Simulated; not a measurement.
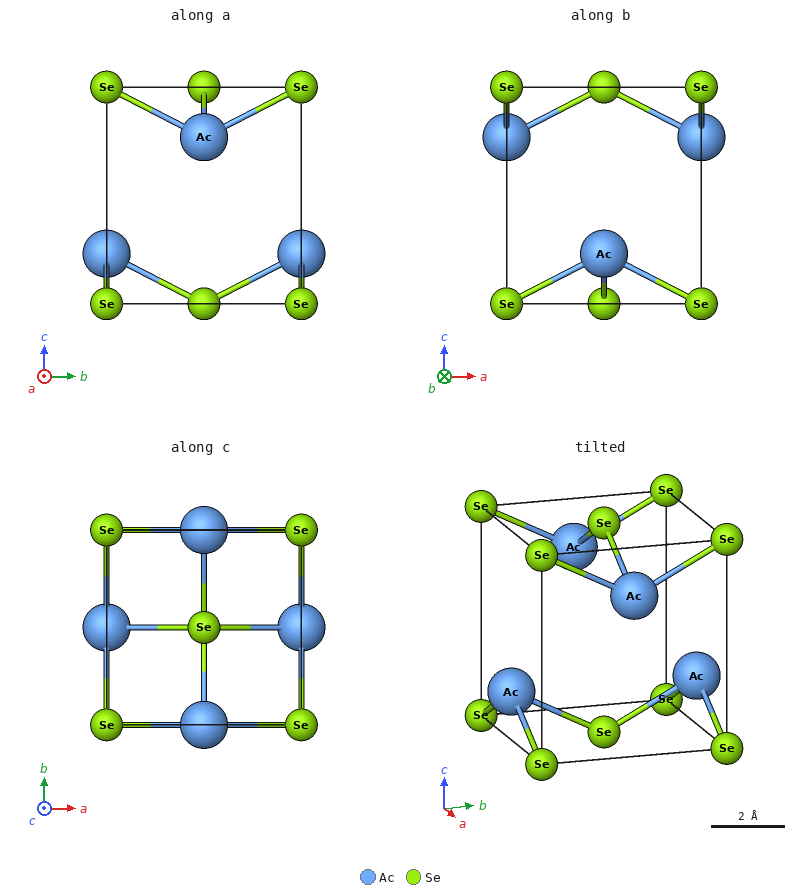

The image is a ball-and-stick drawing of a crystal, viewed along the a axis, along the b axis, along the c axis and slightly off an axis. Lines trace the edges of the conventional unit cell.

Lattice parameters: a = 5.3661 Å, b = 5.3661 Å, c = 5.9686 Å, α = 90.000°, β = 90.000°, γ = 90.000°.

### Convert the drawing into a CIF with its space group and independent sites, with free fractional coordinates to two decimals.

```cif
data_structure
_symmetry_space_group_name_H-M 'P 4/n m m :1'
_symmetry_Int_Tables_number 129
_cell_length_a 5.3661
_cell_length_b 5.3661
_cell_length_c 5.9686
_cell_angle_alpha 90.000
_cell_angle_beta 90.000
_cell_angle_gamma 90.000
_cell_volume 171.86
loop_
_atom_site_label
_atom_site_type_symbol
_atom_site_symmetry_multiplicity
_atom_site_Wyckoff_symbol
_atom_site_fract_x
_atom_site_fract_y
_atom_site_fract_z
_atom_site_occupancy
Ac1 Ac 2 c 0.50 0.00 0.23 1
Se1 Se 2 a 0.00 0.00 0.00 1
```

Starting structure: a structure type filled with these elements by a generator (whether the compound takes this form wasn't checked). It was relaxed at fixed volume with the program, DFT PBEsol, scalar-relativistic, plane waves, PAW.

Timing: the PBEsol fixed-volume relaxation behind this (4 atoms in its input) took 88 s of wall time on 4 threads (processor not recorded). The program was a development build.
